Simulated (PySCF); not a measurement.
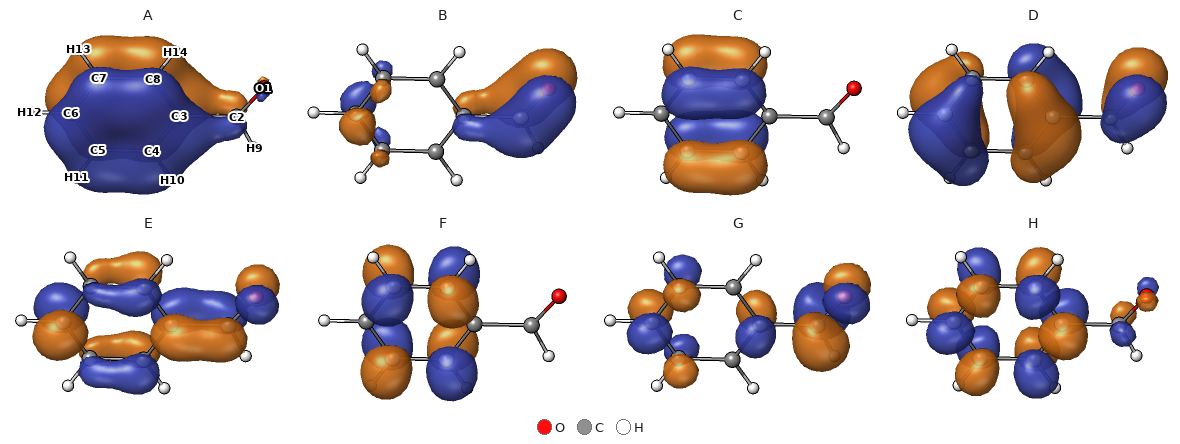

Figure 1: C₇H₆O, SMILES `O=Cc1ccccc1`. Natural orbitals of the π active space, CASSCF(8,8), singlet state, in order of falling occupation.

Computed with PySCF, def2-SVP basis, geometry: GFN2-xTB. No frequency check shows the geometry to be a minimum.

Input

```python
import numpy as np
from pyscf import gto, scf, dft, mcscf, mrpt
from pyscf.mcscf import avas

def solve(mol, dm0=None, hcore=None):
    mf = scf.ROHF(mol) if mol.spin else scf.RHF(mol)
    mf = mf.density_fit(auxbasis='def2-universal-jkfit')
    mf.conv_tol, mf.max_cycle = 1e-8, 80
    if hcore is not None:
        mf.get_hcore = lambda *args: hcore
    mf.kernel(dm0)
    if not mf.converged:
        mf = mf.newton().run(mf.mo_coeff, mf.mo_occ, max_cycle=30)
    assert mf.converged, 'SCF not converged'
    return mf

mol = gto.M(atom='''
O     -2.83004    -0.39278     0.00000
C     -1.97965     0.46037     0.00000
C     -0.53238     0.21914     0.00000
C      0.36375     1.28746     0.00000
C      1.72467     1.04868     0.00000
C      2.20054    -0.25403     0.00000
C      1.31564    -1.32204     0.00000
C     -0.04521    -1.08886     0.00000
H     -2.25155     1.53574     0.00000
H     -0.01374     2.30021     0.00000
H      2.41927     1.87563     0.00000
H      3.26510    -0.43698     0.00000
H      1.69213    -2.33409     0.00000
H     -0.75506    -1.90258     0.00000
''', basis='def2-svp', charge=0, spin=0, verbose=4)
mf = solve(mol)
ncas, nel, orbs = avas.avas(mf, ['C 2pz', 'O 2pz'], threshold=0.5, openshell_option=3)
print('active space', nel, ncas)
assert 2 <= ncas <= 10, 'active space too large or empty'
mc = mcscf.CASSCF(mf, ncas, nel)
mc.natorb, mc.max_cycle_macro = True, 60
mc.fix_spin_(ss=mol.spin / 2 * (mol.spin / 2 + 1))
mc.kernel(orbs)
occ = mc.mo_occ[mc.ncore:mc.ncore + ncas]
print('natural occupations', occ.round(4))
e2 = mrpt.NEVPT(mc).kernel()
out = dict(c=mc.mo_coeff[:, mc.ncore:mc.ncore + ncas], occ=occ, e=mc.e_tot, e2=e2, ehf=mf.e_tot, ok=mc.converged, nel=nel, w0=abs(mc.ci).max() ** 2, dm=mc.make_rdm1())
# the other spin state at the same geometry
other = mol.copy().set(spin=2).build()
mo = scf.ROHF(other).density_fit(auxbasis='def2-universal-jkfit').run()
na = (nel + other.spin) // 2
m2 = mcscf.CASSCF(mo, ncas, (na, nel - na))
m2.natorb = True
m2.fix_spin_(ss=other.spin / 2 * (other.spin / 2 + 1))
m2.kernel(mc.mo_coeff)
e2o = mrpt.NEVPT(m2).kernel()
print('other state above this one / eV: CASSCF', (m2.e_tot - mc.e_tot) * 27.211386, 'NEVPT2', (m2.e_tot + e2o - mc.e_tot - e2) * 27.211386)
np.savez('result.npz', eo=m2.e_tot, e2o=e2o, oko=m2.converged, occo=m2.mo_occ[mc.ncore:mc.ncore + ncas], co=m2.mo_coeff[:, mc.ncore:mc.ncore + ncas], **out)
```

Run with:

```sh
OMP_NUM_THREADS=1 python input.py
```

The run took 2.8 min on 1 thread of Arm Neoverse V1, on a shared host, peak memory 0.44 GiB.

What are the natural occupation numbers?

A 1.96, B 1.93, C 1.90, D 1.89, E 0.11, F 0.10, G 0.07, H 0.03.

How multiconfigurational is the state?

The leading determinant weighs 0.85; the effective number of unpaired electrons, Σ n²(2−n)², is 0.20; the most occupied of the weakly occupied orbitals holds 0.11 e, as in an ordinary closed-shell π system. The active space lowers the energy by 2.85 eV against Hartree–Fock.

Where does the lowest triplet lie relative to the singlet, at this geometry and within this active space?

4.05 eV above it by strongly contracted NEVPT2 (+3.69 eV by CASSCF); a small basis tends to put such gaps a few tenths of an eV too high. This is a vertical energy for π states alone; a state that uses lone pairs or σ orbitals may lie lower.
